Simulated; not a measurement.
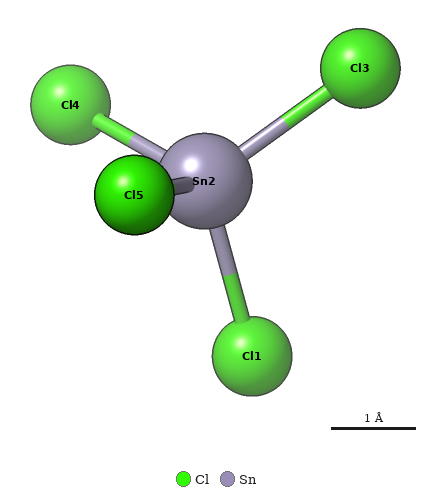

The structure (ball-and-stick view, seen at a tilt; atoms are numbered from 1 in the order of the input). Sticks mark near contacts. Bond lengths as drawn: Cl–Sn 2.31 Å.

# Run report: SnCl₄, phonon calculation

The run: phonon calculation of SnCl₄. Method and program: RKS SPW92 (LDA)/def2-SVP.

Figures and captions count atoms from 1; the log counts them from 0 in places.

### The input
```yaml
crystal:
  periodic: [false, false, false]
  atoms:
    - { symbol: Cl, position_ang: [-1.096997, -0.178034, 2.012939] }
    - { symbol: Sn, position_ang: [0.009979, -0.014739, -0.00828] }
    - { symbol: Cl, position_ang: [1.927893, -1.301059, 0.058029] }
    - { symbol: Cl, position_ang: [-1.365953, -0.770588, -1.70324] }
    - { symbol: Cl, position_ang: [0.57498, 2.190721, -0.400847] }
basis:
  gaussian: { orbitals: def2-SVP }
hamiltonian:
  xc: lda
phonons: {}
```

Hardware: 1 thread of Intel Xeon @ 2.50GHz (Skylake/Cascade Lake), 189 GiB of memory available, shared host.

Run as:
```bash
dft run input.yaml --threads 1 --pin off --max-ram 2560MiB --backend cpu --events-out ev --progress --plain --runs-dir out
```

### The program's output
```
Engine: dft, x86_64-unknown-linux-gnu
Functional definition: SPW92
  exchange = slater_x
  correlation = pw_c
1071 factors; their error is unknown
mean field evaluation 1: about -55738.6312 eV, gradient 2.2e1 eV
mean field evaluation 2: about -55736.0492 eV, gradient 3.8e1 eV
mean field evaluation 4: about -55739.8646 eV, gradient 6.5e-1 eV
mean field evaluation 8: about -55739.8259 eV, gradient 4.1e-2 eV
mean field -55739.82594361 eV, -2048.4008216167 hartree, gradient 2.8e-5 eV, S^2 0.000000; 0 other end points of the search recorded, 0 dependent functions left out
the calculation of the forces begins
reference -55739.82597740 eV, -2048.4008228583 hartree; 45, 45 occupied and 53, 53 virtual orbitals, 1071 factors
these checks for a lower state are left out or cut short: stability, starts, cluster_reference, orbital_swaps, neighbouring_geometries, increment
1071 factors; their error is unknown
mean field evaluation 16: about -55739.8259 eV, gradient 9.3e-2 eV
mean field -55739.82593088 eV, -2048.4008211490 hartree, gradient 2.8e-6 eV, S^2 0.000000; 0 other end points of the search recorded, 0 dependent functions left out
the calculation of the forces begins
reference -55739.82596467 eV, -2048.4008223906 hartree; 45, 45 occupied and 53, 53 virtual orbitals, 1071 factors
these checks for a lower state are left out or cut short: stability, starts, cluster_reference, orbital_swaps, neighbouring_geometries, increment
1071 factors; their error is unknown
mean field -55739.82593031 eV, -2048.4008211278 hartree, gradient 6.4e-7 eV, S^2 0.000000; 0 other end points of the search recorded, 0 dependent functions left out
the calculation of the forces begins
reference -55739.82596410 eV, -2048.4008223695 hartree; 45, 45 occupied and 53, 53 virtual orbitals, 1071 factors
these checks for a lower state are left out or cut short: stability, starts, cluster_reference, orbital_swaps, neighbouring_geometries, increment
1071 factors; their error is unknown
mean field evaluation 32: about -55739.8259 eV, gradient 2.2e-6 eV
mean field -55739.82594113 eV, -2048.4008215256 hartree, gradient 2.2e-6 eV, S^2 0.000000; 0 other end points of the search recorded, 0 dependent functions left out
the calculation of the forces begins
reference -55739.82597492 eV, -2048.4008227673 hartree; 45, 45 occupied and 53, 53 virtual orbitals, 1071 factors
these checks for a lower state are left out or cut short: stability, starts, cluster_reference, orbital_swaps, neighbouring_geometries, increment
1071 factors; their error is unknown
mean field -55739.82594097 eV, -2048.4008215198 hartree, gradient 2.3e-6 eV, S^2 0.000000; 0 other end points of the search recorded, 0 dependent functions left out
the calculation of the forces begins
reference -55739.82597476 eV, -2048.4008227615 hartree; 45, 45 occupied and 53, 53 virtual orbitals, 1071 factors
these checks for a lower state are left out or cut short: stability, starts, cluster_reference, orbital_swaps, neighbouring_geometries, increment
1071 factors; their error is unknown
mean field -55739.82590502 eV, -2048.4008201987 hartree, gradient 8.1e-7 eV, S^2 0.000000; 0 other end points of the search recorded, 0 dependent functions left out
the calculation of the forces begins
reference -55739.82593881 eV, -2048.4008214404 hartree; 45, 45 occupied and 53, 53 virtual orbitals, 1071 factors
these checks for a lower state are left out or cut short: stability, starts, cluster_reference, orbital_swaps, neighbouring_geometries, increment
1071 factors; their error is unknown
mean field -55739.82590627 eV, -2048.4008202443 hartree, gradient 8.5e-7 eV, S^2 0.000000; 0 other end points of the search recorded, 0 dependent functions left out
the calculation of the forces begins
reference -55739.82594005 eV, -2048.4008214858 hartree; 45, 45 occupied and 53, 53 virtual orbitals, 1071 factors
these checks for a lower state are left out or cut short: stability, starts, cluster_reference, orbital_swaps, neighbouring_geometries, increment
1071 factors; their error is unknown
mean field -55739.82587421 eV, -2048.4008190662 hartree, gradient 2.4e-6 eV, S^2 0.000000; 0 other end points of the search recorded, 0 dependent functions left out
the calculation of the forces begins
reference -55739.82590799 eV, -2048.4008203078 hartree; 45, 45 occupied and 53, 53 virtual orbitals, 1071 factors
these checks for a lower state are left out or cut short: stability, starts, cluster_reference, orbital_swaps, neighbouring_geometries, increment
1071 factors; their error is unknown
mean field -55739.82587420 eV, -2048.4008190659 hartree, gradient 2.2e-6 eV, S^2 0.000000; 0 other end points of the search recorded, 0 dependent functions left out
the calculation of the forces begins
reference -55739.82590799 eV, -2048.4008203076 hartree; 45, 45 occupied and 53, 53 virtual orbitals, 1071 factors
Total energy: -55739.82597740 eV, -2048.4008228583 hartree
Atom 0 at    -1.096997    -0.178034     2.012939 Å, force     0.000144     0.000014    -0.000363 eV/Å
Atom 1 at     0.009979    -0.014739    -0.008280 Å, force    -0.000000     0.000000     0.000000 eV/Å
Atom 2 at     1.927893    -1.301059     0.058029 Å, force    -0.000295     0.000255    -0.000024 eV/Å
Atom 3 at    -1.365953    -0.770588    -1.703240 Å, force     0.000197     0.000113     0.000318 eV/Å
Atom 4 at     0.574980     2.190721    -0.400847 Å, force    -0.000047    -0.000382     0.000069 eV/Å
Dipole moment:     0.000000     0.000000     0.000000 e Å
Vibrations: 90.11 90.12 118.13 118.13 118.13 353.16 404.72 404.73 404.73 cm⁻¹, zero-point energy 0.130305 eV
```

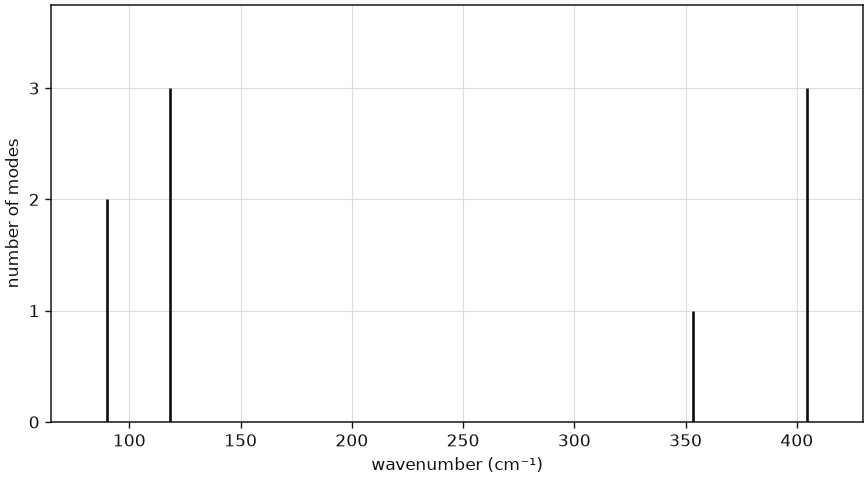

Harmonic vibrational wavenumbers from the force constants; neighbouring modes closer than 3 cm⁻¹ are counted in one stick. 9 modes from 90 to 405 cm⁻¹, none imaginary.

### Summary

```tsv
quantity	value
outcome	converged
total energy	−55739.8260 eV
mean-field energy	−55739.8260 eV
largest force (length of the vector)	under 0.001 eV/Å
wall time	29 s
peak memory	0.15 GiB
```
